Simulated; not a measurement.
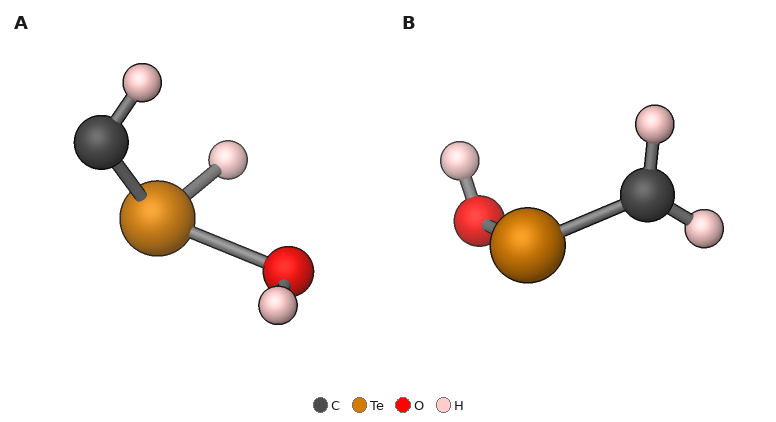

2 stationary structures of one formula. Charge −1, singlet. Geometries: PBE0-D4/def2-TZVPD. Electronic energies: RHF-CCSD(T) (frozen core)/def2-TZVPPD, without zero-point energy. No frequency run is at hand to confirm each as a minimum.

### Which is lowest in energy, and by how much?

B is lowest (C1); A lies 56.4 kcal/mol above it (C1).

Give E(B) − E(A) in kcal/mol at these levels too: r2SCAN-D4/def2-TZVPPD; PBE0-D4/def2-TZVPD; PBE-D4/def2-TZVPPD; B3LYP-D4/def2-TZVPPD; ωB97M-V/def2-TZVPPD; RHF-CCSD(T) (frozen core)/def2-TZVPPD; PBE0-D4/def2-TZVPPD.

```json
{"level": "r2SCAN-D4/def2-TZVPPD", "E(B) − E(A) (kcal/mol)": "−56.3"}
{"level": "PBE0-D4/def2-TZVPD", "E(B) − E(A) (kcal/mol)": "−59.0"}
{"level": "PBE-D4/def2-TZVPPD", "E(B) − E(A) (kcal/mol)": "−54.1"}
{"level": "B3LYP-D4/def2-TZVPPD", "E(B) − E(A) (kcal/mol)": "−57.9"}
{"level": "ωB97M-V/def2-TZVPPD", "E(B) − E(A) (kcal/mol)": "−61.4"}
{"level": "RHF-CCSD(T) (frozen core)/def2-TZVPPD", "E(B) − E(A) (kcal/mol)": "−56.4"}
{"level": "PBE0-D4/def2-TZVPPD", "E(B) − E(A) (kcal/mol)": "−59.1"}
```

Run times: 14 timed runs behind this (inputs of 6 atoms) took 1.8 s to 1.8 min of wall time each (median 3.6 s), on 2 threads of Intel Xeon 6975P-C. For example: PBE-D4/def2-TZVPPD (2 runs), 1.8 to 2.1 s each; PBE0-D4/def2-TZVPD, 1.8 min. This isn't a like-for-like benchmark. The hosts were shared, so the times are rough. The program was a development build.
